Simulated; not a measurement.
**C6H3FSi (SMILES C#C[Si](F)(C#C)C#C): density, localisation and related maps**

The calculation's input:

```
crystal:
  periodic: [false, false, false]
  atoms:
    - {symbol: C, position_ang: [-0.712254, -0.012278, 2.781165]}
    - {symbol: C, position_ang: [-0.670389, 0.038655, 1.577898]}
    - {symbol: Si, position_ang: [-0.583785, 0.110683, -0.228270]}
    - {symbol: F, position_ang: [-2.038247, 0.396273, -0.795155]}
    - {symbol: C, position_ang: [0.514273, 1.450987, -0.750575]}
    - {symbol: C, position_ang: [1.257390, 2.336629, -1.090598]}
    - {symbol: C, position_ang: [-0.004212, -1.470073, -0.891782]}
    - {symbol: C, position_ang: [0.395161, -2.521145, -1.325312]}
    - {symbol: H, position_ang: [-0.751845, -0.056900, 3.845792]}
    - {symbol: H, position_ang: [1.912977, 3.121454, -1.392668]}
    - {symbol: H, position_ang: [0.746329, -3.451487, -1.710197]}
basis:
  gaussian: {orbitals: def2-TZVPP}
hamiltonian: {xc: pbe0, dispersion: d4}
output: {orbitals: {seedname: orbitals}}
```

Run with:

```sh
dft run in.yaml --threads 4 --pin off --events-out ev --progress --plain --max-ram 11315MiB
```

Geometry: PBE0-D4/def2-TZVP.

Theory: RKS PBE0-D4/def2-TZVPP.

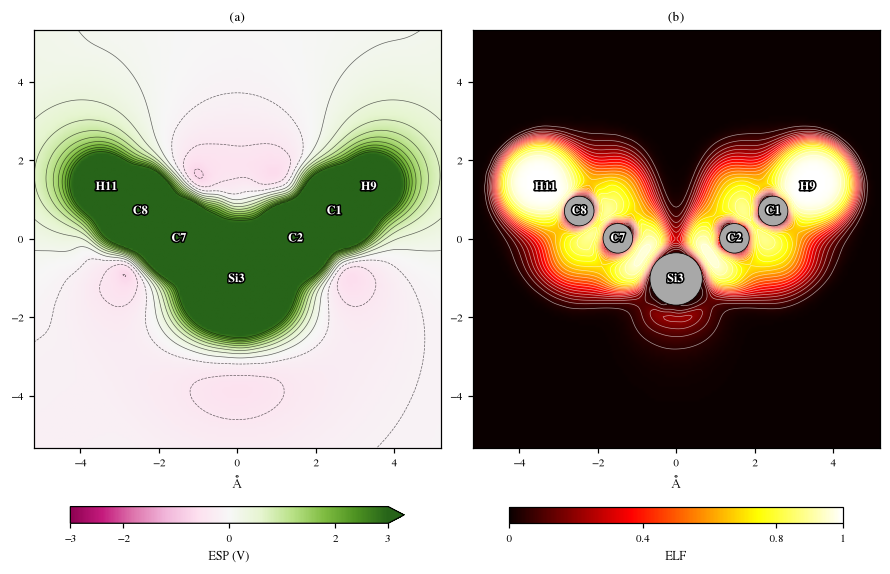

Figure 1. (a) electrostatic potential; (b) electron localisation function on the plane of atoms C2, Si3 and C7. Grey discs cover the atomic cores in the ELF map.

Q: Interpret the plot.

A: The section cuts through C, Si and H sites. C–C (1.21 Å): the ELF peaks at about 0.85 between the atoms: a short, multiple covalent bond. C–Si (1.81 Å): the ELF peaks at about 0.95 between the atoms, as expected for a covalent bond. C–H (1.07 Å): the ELF climbs to about 1 towards the hydrogen, as it does in any bond to H: a covalent bond by its length. In this plane, outside the dense part of the molecule, the potential is most negative (−0.7 V) near C2 and C7.

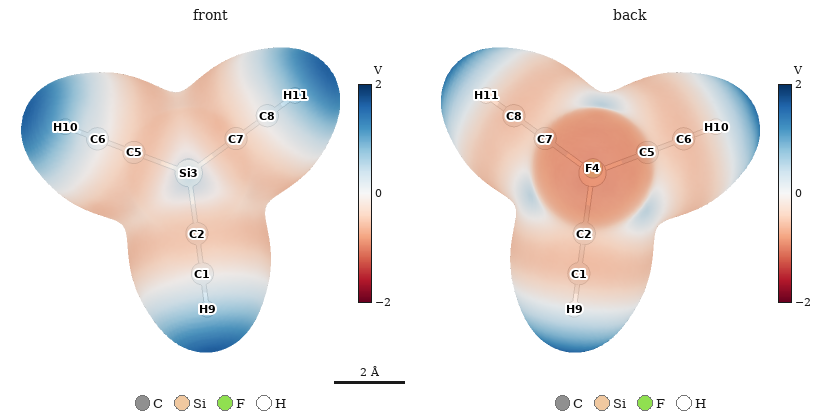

Figure 2. The electrostatic potential painted on the density surface at 0.001 e/bohr³, seen from the front and from behind; the colour scale runs from red (negative) to blue (positive).

Q: Where is the surface potential most negative and most positive?

A: The most negative region (about −0.9 V) lies over F4, the most positive (about +1.6 V) over H9, H10 and H11.

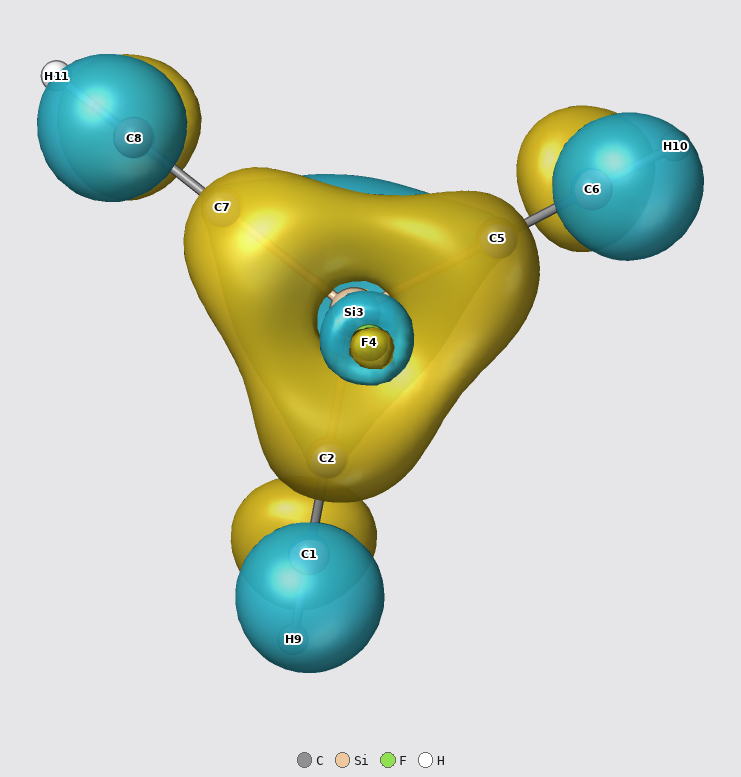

Figure 3. One frontier orbital at ±0.1 Å⁻³ᐟ² (yellow and cyan are the two phases), seen at an oblique angle.

Q: Which orbital is it: HOMO or LUMO?

A: The LUMO, at −1.43 eV. It lies mainly on Si3 (about 25 %), C1 (about 10 %), C6 (about 10 %), C8 (about 10 %), C2 (about 10 %), C5 (about 10 %) and C7 (about 10 %).

The PBE0-D4/def2-TZVPP single point behind this (11 atoms in its input) took 1.9 s of wall time on 4 threads of AMD EPYC 9R45. The host was shared, and the program was a development build.
